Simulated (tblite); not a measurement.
**C4H10Cl2SSi: geometry relaxation**

System: C4H10Cl2SSi, SMILES CCCCS[SiH](Cl)Cl.
Method: GFN2-xTB geometry optimisation, gas phase (tblite 0.8.0).

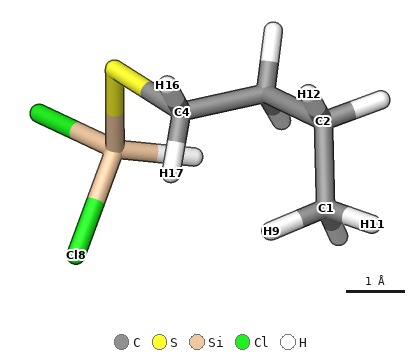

*The starting structure (stick view, seen at a tilt; atoms are numbered from 1 in the order of the input).*

Bond lengths as drawn: Cl–Si 2.04 to 2.05 Å, C–C 1.51 to 1.55 Å, C–H 1.08 to 1.12 Å, C–S 1.82 Å, H–Si 1.48 Å and S–Si 2.14 Å.

### The input
```
{"job": {"xc": "GFN2-xTB", "basis": "xTB", "kind": "relax"}, "charge": 0, "multiplicity": 1}
C     -2.147100     0.847800    -0.537700
C     -1.909700    -0.577000    -0.099900
C     -0.409100    -0.944200     0.003600
C      0.313900    -0.156400     1.086400
S      2.027500    -0.737200     1.299800
Si     3.105900     0.237800    -0.275500
Cl     5.092000    -0.236500    -0.169800
Cl     3.002300     2.269100    -0.041800
H     -1.799000     1.567800     0.208500
H     -1.657700     1.058900    -1.482100
H     -3.231500     1.015500    -0.678700
H     -2.394500    -0.756500     0.878900
H     -2.387000    -1.257200    -0.798900
H      0.053200    -0.768200    -0.979000
H     -0.349300    -2.008200     0.205100
H     -0.192400    -0.323500     2.066400
H      0.302500     0.916200     0.906600
H      2.571100    -0.141900    -1.603500
```

The first line tells a small driver script what to run in tblite; the rest is the geometry in Å.

Launched with:
```bash
OMP_NUM_THREADS=1 python <driver script> task.json out
```

### Output
```
step      E/eV     max force
  0    -757.94013    0.864
  1    -757.98526    0.442
  2    -757.99847    0.281
  3    -758.00701    0.197
  4    -758.01046    0.202
  5    -758.01425    0.190
  6    -758.01704    0.177
  7    -758.01959    0.191
  8    -758.02191    0.164
  9    -758.02382    0.092
 10    -758.02515    0.094
 11    -758.02626    0.103
 12    -758.02735    0.119
 13    -758.02842    0.090
 14    -758.02919    0.065
 15    -758.02966    0.053
 16    -758.03007    0.070
 17    -758.03058    0.073
 18    -758.03110    0.056
 19    -758.03150    0.047
 20    -758.03181    0.043
 21    -758.03215    0.049
 22    -758.03255    0.047
 23    -758.03288    0.046
 24    -758.03308    0.043
 25    -758.03323    0.041
 26    -758.03347    0.047
 27    -758.03385    0.061
 28    -758.03434    0.060
 29    -758.03480    0.045
 30    -758.03518    0.048
 31    -758.03555    0.044
 32    -758.03598    0.045
 33    -758.03640    0.041
 34    -758.03674    0.037
 35    -758.03674    0.037
 36    -758.03690    0.036
 37    -758.03733    0.032
 38    -758.03742    0.031
 39    -758.03780    0.033
 40    -758.03801    0.034
 41    -758.03826    0.037
 42    -758.03847    0.030
 43    -758.03868    0.035
 44    -758.03889    0.040
 45    -758.03911    0.041
 46    -758.03935    0.037
 47    -758.03962    0.036
 48    -758.03989    0.035
 49    -758.04017    0.036
 50    -758.04048    0.040
 51    -758.04080    0.037
 52    -758.04110    0.034
 53    -758.04135    0.040
 54    -758.04157    0.039
 55    -758.04184    0.040
 56    -758.04218    0.043
 57    -758.04259    0.049
 58    -758.04302    0.050
 59    -758.04344    0.050
 60    -758.04388    0.053
 61    -758.04442    0.066
 62    -758.04504    0.073
 63    -758.04559    0.071
 64    -758.04604    0.048
 65    -758.04649    0.063
 66    -758.04703    0.085
 67    -758.04771    0.083
 68    -758.04844    0.063
 69    -758.04911    0.070
 70    -758.04980    0.079
 71    -758.05045    0.126
 72    -758.05138    0.122
 73    -758.05227    0.074
 74    -758.05297    0.059
 75    -758.05333    0.057
 76    -758.05397    0.078
 77    -758.05446    0.066
 78    -758.05483    0.056
 79    -758.05516    0.043
 80    -758.05543    0.053
 81    -758.05572    0.039
 82    -758.05586    0.025
 83    -758.05598    0.023
 84    -758.05608    0.024
 85    -758.05620    0.029
 86    -758.05628    0.022
 87    -758.05635    0.018
 88    -758.05640    0.017
 89    -758.05646    0.019
 90    -758.05651    0.017
 91    -758.05656    0.014
 92    -758.05661    0.017
 93    -758.05667    0.020
 94    -758.05674    0.021
 95    -758.05681    0.019
 96    -758.05686    0.015
 97    -758.05690    0.014
 98    -758.05694    0.018
 99    -758.05700    0.024
100    -758.05706    0.026
101    -758.05714    0.025
102    -758.05720    0.025
103    -758.05726    0.023
104    -758.05734    0.029
105    -758.05746    0.034
106    -758.05761    0.030
107    -758.05779    0.032
108    -758.05797    0.040
109    -758.05814    0.044
110    -758.05827    0.037
111    -758.05837    0.023
112    -758.05845    0.021
113    -758.05851    0.017
114    -758.05857    0.018
115    -758.05863    0.014
116    -758.05866    0.011
117    -758.05869    0.010
118    -758.05871    0.011
119    -758.05873    0.012
120    -758.05875    0.010
121    -758.05877    0.008
122    -758.05878    0.009
123    -758.05880    0.009
124    -758.05881    0.008
125    -758.05882    0.010
126    -758.05883    0.008
127    -758.05883    0.006
128    -758.05884    0.008
129    -758.05885    0.009
130    -758.05886    0.008
131    -758.05886    0.008
132    -758.05887    0.008
133    -758.05888    0.010
134    -758.05889    0.011
135    -758.05891    0.012
136    -758.05894    0.016
137    -758.05896    0.021
138    -758.05899    0.022
139    -758.05902    0.018
140    -758.05905    0.011
141    -758.05907    0.011
142    -758.05909    0.014
143    -758.05911    0.014
144    -758.05913    0.008
145    -758.05913    0.006
146    -758.05914    0.007
147    -758.05915    0.010
148    -758.05916    0.009
149    -758.05916    0.005
150    -758.05917    0.005
151    -758.05917    0.006
152    -758.05918    0.007
153    -758.05918    0.009
154    -758.05920    0.009
155    -758.05921    0.009
156    -758.05922    0.009
157    -758.05924    0.013
158    -758.05927    0.012
159    -758.05929    0.010
160    -758.05930    0.009
161    -758.05931    0.008
162    -758.05932    0.009
163    -758.05933    0.008
164    -758.05934    0.006
165    -758.05935    0.006
166    -758.05935    0.006
167    -758.05936    0.005
168    -758.05937    0.005
169    -758.05937    0.005
170    -758.05938    0.008
171    -758.05938    0.008
172    -758.05939    0.006
173    -758.05939    0.005
174    -758.05940    0.005
175    -758.05941    0.008
176    -758.05941    0.008
177    -758.05942    0.007
178    -758.05942    0.005
179    -758.05943    0.004
180    -758.05943    0.006
181    -758.05944    0.005
182    -758.05944    0.005
183    -758.05945    0.005
184    -758.05945    0.008
185    -758.05946    0.010
186    -758.05947    0.009
187    -758.05947    0.005
188    -758.05948    0.006
189    -758.05948    0.007
190    -758.05949    0.010
191    -758.05951    0.012
192    -758.05952    0.009
193    -758.05953    0.007
194    -758.05954    0.006
195    -758.05954    0.009
196    -758.05956    0.011
197    -758.05957    0.012
198    -758.05958    0.009
199    -758.05959    0.008
200    -758.05960    0.008
201    -758.05961    0.008
202    -758.05962    0.007
203    -758.05963    0.007
204    -758.05963    0.008
205    -758.05964    0.007
206    -758.05965    0.006
207    -758.05965    0.004
```

### Trajectory as extended XYZ (Å, eV, eV/Å), 6 of the 12 frames kept, from step=0 to step=207
```
18
Properties=species:S:1:pos:R:3:forces:R:3 step=0 energy=-757.94013
C    -2.1471    0.8478   -0.5377   -0.6800   0.5190   0.0430
C    -1.9097   -0.5770   -0.0999    0.2750  -0.3370   0.7030
C    -0.4091   -0.9442    0.0036   -0.5210   0.3450  -0.4190
C     0.3139   -0.1564    1.0864   -0.7050  -0.1440   0.4790
S     2.0275   -0.7372    1.2998    0.2360  -0.0830   0.0960
Si    3.1059    0.2378   -0.2755    0.2960   0.2530  -0.3260
Cl    5.0920   -0.2365   -0.1698   -0.5870   0.0030   0.0070
Cl    3.0023    2.2691   -0.0418   -0.1140  -0.3770  -0.0970
H    -1.7990    1.5678    0.2085   -0.0450  -0.1610  -0.1580
H    -1.6577    1.0589   -1.4821    0.0920  -0.0030  -0.0630
H    -3.2315    1.0155   -0.6787    0.5120  -0.0400   0.0730
H    -2.3945   -0.7565    0.8789    0.2470   0.1390  -0.3050
H    -2.3870   -1.2572   -0.7989    0.0240  -0.1050  -0.2050
H     0.0532   -0.7682   -0.9790   -0.0120   0.0350   0.2560
H    -0.3493   -2.0082    0.2051    0.1720  -0.1590   0.1620
H    -0.1924   -0.3235    2.0664    0.4410  -0.0080  -0.5630
H     0.3025    0.9162    0.9066    0.1690  -0.0260  -0.1440
H     2.5711   -0.1419   -1.6035    0.1990   0.1500   0.4620
18
Properties=species:S:1:pos:R:3:forces:R:3 step=37 energy=-758.03733
C    -2.1420    0.8651   -0.5331    0.0000  -0.0060   0.0060
C    -1.8941   -0.5698   -0.0817    0.0020   0.0050  -0.0040
C    -0.4071   -0.9228   -0.0209   -0.0050   0.0060   0.0110
C     0.3253   -0.1671    1.0750    0.0110  -0.0070   0.0090
S     2.0303   -0.8067    1.2949    0.0160   0.0070  -0.0020
Si    3.0695    0.2266   -0.2662   -0.0040  -0.0080   0.0120
Cl    5.0173   -0.2115   -0.0950    0.0110   0.0130   0.0170
Cl    2.7469    2.2118   -0.0827   -0.0020  -0.0020  -0.0320
H    -1.7680    1.5745    0.2008   -0.0040   0.0020  -0.0130
H    -1.6460    1.0563   -1.4828   -0.0150   0.0010   0.0130
H    -3.2077    1.0407   -0.6615    0.0120   0.0020   0.0040
H    -2.3433   -0.7285    0.9012    0.0020   0.0050  -0.0150
H    -2.3790   -1.2538   -0.7814   -0.0020   0.0120  -0.0040
H     0.0568   -0.7065   -0.9864   -0.0080  -0.0090   0.0130
H    -0.2988   -1.9926    0.1717   -0.0130   0.0060  -0.0120
H    -0.1582   -0.3185    2.0393    0.0000  -0.0210   0.0000
H     0.3927    0.8995    0.8725   -0.0040  -0.0090   0.0010
H     2.5966   -0.1903   -1.5752    0.0020   0.0040  -0.0050
18
Properties=species:S:1:pos:R:3:forces:R:3 step=75 energy=-758.05333
C    -2.0992    0.9236   -0.5057    0.0000   0.0070  -0.0150
C    -1.8917   -0.5255   -0.0837    0.0290   0.0070   0.0040
C    -0.4116   -0.9121   -0.0336    0.0150   0.0050   0.0190
C     0.3184   -0.2494    1.1222    0.0170   0.0030  -0.0040
S     2.0458   -0.8491    1.2783   -0.0360  -0.0080   0.0430
Si    3.0537    0.1803   -0.3029    0.0200  -0.0040  -0.0360
Cl    5.0179    0.1240    0.1087   -0.0270   0.0330   0.0020
Cl    2.3722    2.0760   -0.4483    0.0160  -0.0090   0.0120
H    -1.6549    1.6113    0.2088   -0.0140  -0.0050   0.0110
H    -1.6440    1.0977   -1.4776    0.0020   0.0310  -0.0220
H    -3.1600    1.1485   -0.5793   -0.0130   0.0030   0.0040
H    -2.3442   -0.6930    0.8961    0.0040  -0.0110  -0.0140
H    -2.3961   -1.1771   -0.8011    0.0130   0.0040   0.0280
H     0.0680   -0.6221   -0.9725   -0.0110  -0.0500   0.0070
H    -0.3214   -1.9948    0.0784   -0.0030   0.0120  -0.0290
H    -0.1470   -0.5028    2.0747    0.0090   0.0060  -0.0290
H     0.3561    0.8321    1.0129    0.0020  -0.0060   0.0240
H     2.8290   -0.4614   -1.5870   -0.0230  -0.0160  -0.0050
18
Properties=species:S:1:pos:R:3:forces:R:3 step=131 energy=-758.05886
C    -2.0638    0.9553   -0.4815   -0.0030  -0.0010   0.0000
C    -1.8578   -0.5096   -0.1143   -0.0010  -0.0010   0.0010
C    -0.3807   -0.8994   -0.0296   -0.0030  -0.0020  -0.0010
C     0.3132   -0.2635    1.1618   -0.0040  -0.0010  -0.0030
S     2.0504   -0.8204    1.3353    0.0040  -0.0020  -0.0010
Si    3.0006    0.1387   -0.3280    0.0050   0.0050   0.0030
Cl    4.9621    0.2648    0.0744   -0.0030   0.0020  -0.0010
Cl    2.2081    1.9735   -0.6175    0.0040   0.0000  -0.0010
H    -1.6740    1.6135    0.2903   -0.0030  -0.0020   0.0000
H    -1.5606    1.1876   -1.4175    0.0020   0.0010   0.0020
H    -3.1236    1.1662   -0.6010   -0.0030   0.0030  -0.0020
H    -2.3430   -0.7197    0.8412    0.0010  -0.0030   0.0020
H    -2.3347   -1.1348   -0.8721    0.0020   0.0020   0.0000
H     0.1237   -0.5949   -0.9500   -0.0010   0.0010   0.0030
H    -0.2962   -1.9848    0.0568    0.0000   0.0000  -0.0010
H    -0.1647   -0.5627    2.0938   -0.0020   0.0020   0.0010
H     0.3242    0.8219    1.0952    0.0040   0.0010  -0.0010
H     2.8081   -0.6254   -1.5491    0.0020  -0.0050  -0.0020
18
Properties=species:S:1:pos:R:3:forces:R:3 step=169 energy=-758.05937
C    -2.0770    0.9570   -0.4516   -0.0030   0.0030  -0.0010
C    -1.8608   -0.5155   -0.1221   -0.0020   0.0040  -0.0020
C    -0.3814   -0.8954   -0.0352   -0.0010   0.0000   0.0000
C     0.3124   -0.2447    1.1482    0.0030   0.0000  -0.0010
S     2.0460   -0.8100    1.3357   -0.0030   0.0020   0.0030
Si    3.0145    0.1238   -0.3317   -0.0020   0.0000  -0.0020
Cl    4.9686    0.2723    0.0973    0.0020   0.0000  -0.0010
Cl    2.2172    1.9481   -0.6707    0.0020  -0.0020   0.0010
H    -1.7283    1.5965    0.3549    0.0000  -0.0030  -0.0030
H    -1.5427    1.2265   -1.3601    0.0000   0.0000   0.0040
H    -3.1350    1.1556   -0.6052   -0.0010   0.0000   0.0010
H    -2.3537   -0.7559    0.8222    0.0050  -0.0010   0.0000
H    -2.3235   -1.1241   -0.9018   -0.0010  -0.0020   0.0020
H     0.1201   -0.5965   -0.9590    0.0020   0.0010   0.0010
H    -0.2917   -1.9795    0.0608    0.0010  -0.0020  -0.0020
H    -0.1702   -0.5246    2.0838    0.0000   0.0010  -0.0030
H     0.3320    0.8392    1.0625    0.0000   0.0000   0.0020
H     2.8447   -0.6666   -1.5396   -0.0010  -0.0010   0.0020
18
Properties=species:S:1:pos:R:3:forces:R:3 step=207 energy=-758.05965
C    -2.1062    0.9501   -0.4326   -0.0010  -0.0010   0.0000
C    -1.8574   -0.5229   -0.1295   -0.0010  -0.0010   0.0000
C    -0.3700   -0.8721   -0.0497   -0.0010   0.0000   0.0010
C     0.3121   -0.2180    1.1387    0.0000   0.0000   0.0000
S     2.0404   -0.7896    1.3527    0.0000  -0.0020   0.0030
Si    3.0285    0.1019   -0.3258    0.0010   0.0000   0.0000
Cl    4.9829    0.2302    0.1086    0.0010   0.0000  -0.0010
Cl    2.2581    1.9313   -0.6967   -0.0010   0.0020  -0.0010
H    -1.7701    1.5814    0.3855    0.0000   0.0010   0.0000
H    -1.5784    1.2474   -1.3362    0.0000   0.0010   0.0000
H    -3.1683    1.1287   -0.5817   -0.0010  -0.0010  -0.0010
H    -2.3432   -0.7904    0.8111    0.0010   0.0000   0.0020
H    -2.3079   -1.1290   -0.9183   -0.0010   0.0020  -0.0020
H     0.1237   -0.5546   -0.9716    0.0010   0.0000   0.0030
H    -0.2585   -1.9552    0.0359    0.0000   0.0010   0.0010
H    -0.1830   -0.4916    2.0696   -0.0010  -0.0020  -0.0020
H     0.3368    0.8655    1.0485    0.0010   0.0000  -0.0010
H     2.8518   -0.7070   -1.5202    0.0000  -0.0010   0.0000
```

### Key numbers

- outcome: converged
- total energy: −758.0596 eV
- hardware: 1 CPU thread, shared host
- wall time: 2.1 s
- peak memory: 0.19 GiB

Hardware: one thread of Arm Neoverse V1. The machine was shared with other jobs.
